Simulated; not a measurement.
**C2H7AlO (SMILES [CH3][Al]([CH3])[OH]): density, localisation and related maps**

```xyz
11

C    -1.5270    1.6152   -2.5471
C     0.2976    0.1361   -0.0238
Al   -0.0888    0.4652   -1.9137
O     0.8519   -0.2707   -3.1499
H    -1.2986    2.0339   -3.5359
H    -2.4614    1.0436   -2.6520
H    -1.7383    2.4460   -1.8603
H     0.7889    1.0122    0.4264
H     0.9544   -0.7267    0.1484
H    -0.6272   -0.0272    0.5480
H     1.5800   -0.8785   -3.0002
```

Geometry: PBE0-D3(BJ)/pcseg-1.

Computed with isolated molecule in a Gaussian basis; Kohn-Sham density functional theory, functional PBE0.

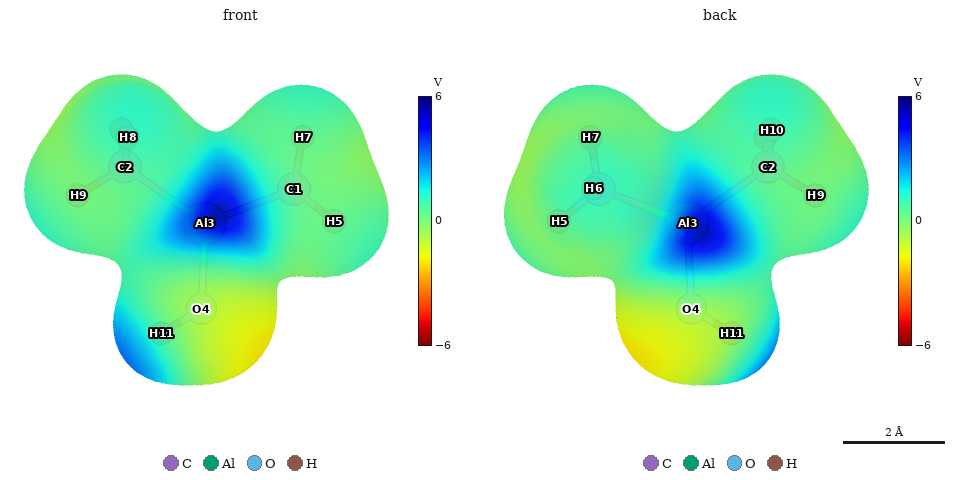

Figure 1. The molecular electrostatic potential painted on the density surface at 0.004 e/bohr³, seen from the front and from behind; red is negative and blue positive.

### Where is the surface potential most negative and most positive?

The most negative region (about −1.9 V) lies over O4, the most positive (about +5.1 V) over Al3. O4 is a likely acceptor of a hydrogen bond.

### What dipole moment does the calculation give?

Its dipole moment is 1.29 D.

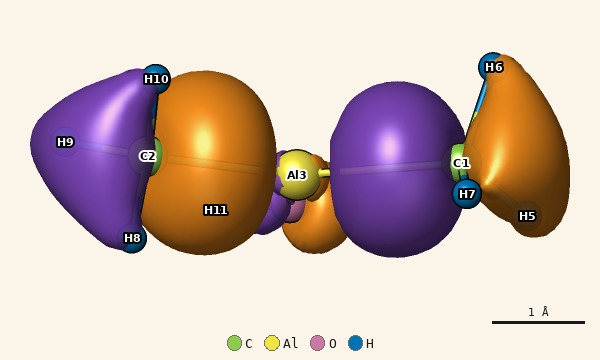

Figure 2. The HOMO at ±0.15 Å⁻³ᐟ² (orange and purple are the two phases), seen from one side.

### Where does this orbital lie, and at what energy?

It lies mainly on C2 (about 30 %), C1 (about 25 %) and Al3 (about 20 %). Its energy is −7.67 eV.

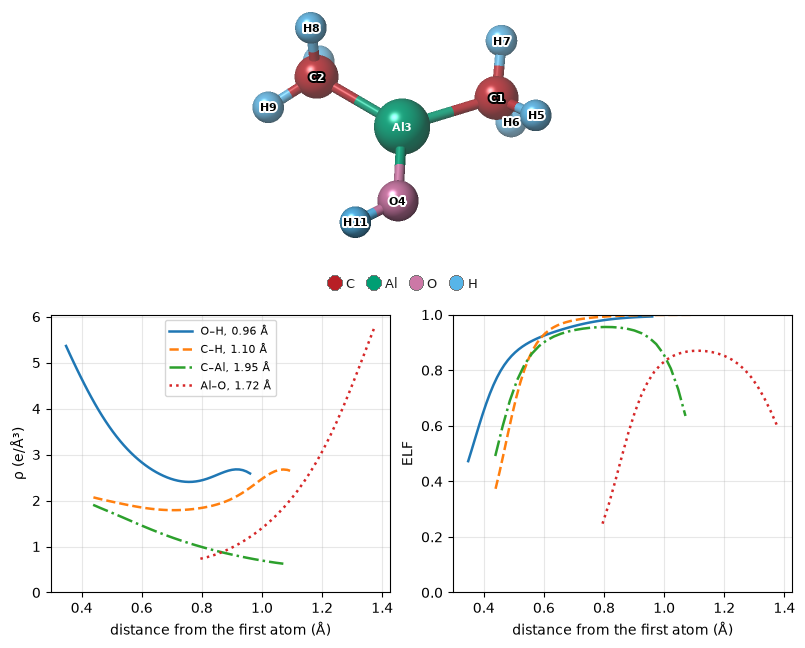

Figure 3. Total electron density and electron localisation function along straight lines between neighbouring atoms. The curves leave out the atomic cores. The structure is drawn too.

### What can be read from the curves?

O–H (0.96 Å): ρ at the midpoint is about 3.7 e/Å³; the ELF climbs to about 1 towards the hydrogen, as it does in any bond to H (an ordinary covalent bond to hydrogen).
C–H (1.10 Å): ρ at the midpoint is about 1.9 e/Å³; the ELF climbs to about 1 towards the hydrogen (an ordinary covalent bond to hydrogen).
C–Al (1.95 Å): the density is about 0.73 e/Å³ at the midpoint; the ELF peaks at about 0.95 between the atoms: a shared but strongly polarised pair.
Al–O (1.72 Å): the density is about 0.86 e/Å³ at the midpoint; the ELF peaks at about 0.85 in the valence shell of O, 0.6 Å from its nucleus, and is about 0.50 at the midpoint.

Cost: the run behind this (11 atoms in its input) needed 6.6 s (wall time) on 2 threads of Arm Neoverse V1. Launch command: `dft run input.yaml --threads 2 --pin off --max-ram 4350MiB --events-out events.jsonl --progress --plain --runs-dir runs`. The host was shared with other jobs. The program was a development build.
